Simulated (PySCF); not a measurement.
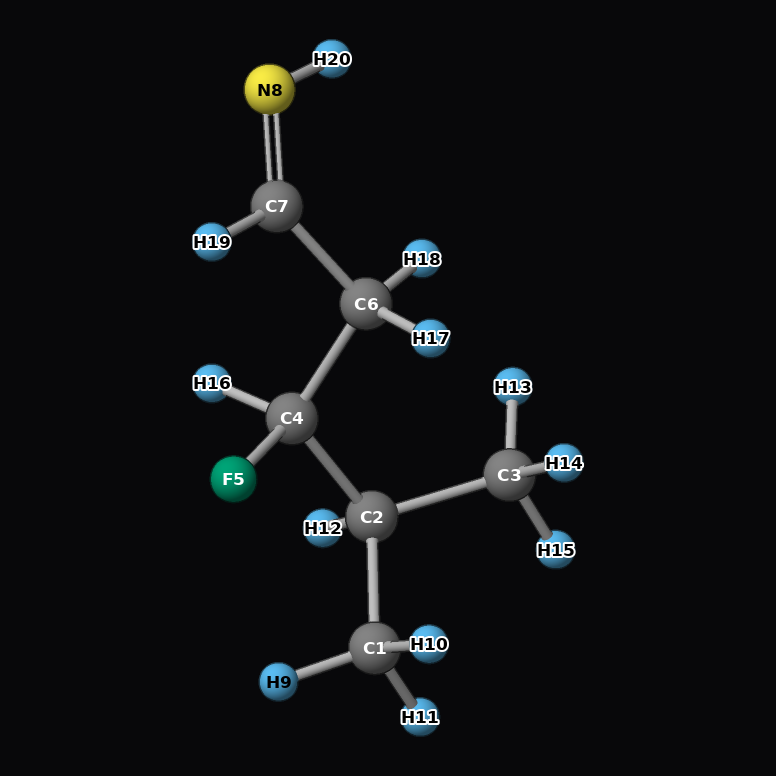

The questions are on isotropic NMR shieldings of the H atoms. Geometry: an image of a reaction path computed with GFN2-xTB, not a minimum. Level of theory: GIAO PBE0/pcSseg-1 NMR shielding, non-relativistic, gas phase (PySCF 2.14.0).

Give the isotropic NMR shieldings of the H atoms atom by atom.

```
atom  σ (ppm)
  H9    30.00
 H10    30.82
 H11    30.87
 H12    29.44
 H13    30.74
 H14    30.82
 H15    30.79
 H16    26.78
 H17    29.05
 H18    30.11
 H19    23.61
 H20    20.92
```

The PBE0/pcSseg-1 NMR shielding run behind this (20 atoms in its input) took 31 s of wall time on one thread (processor not recorded).
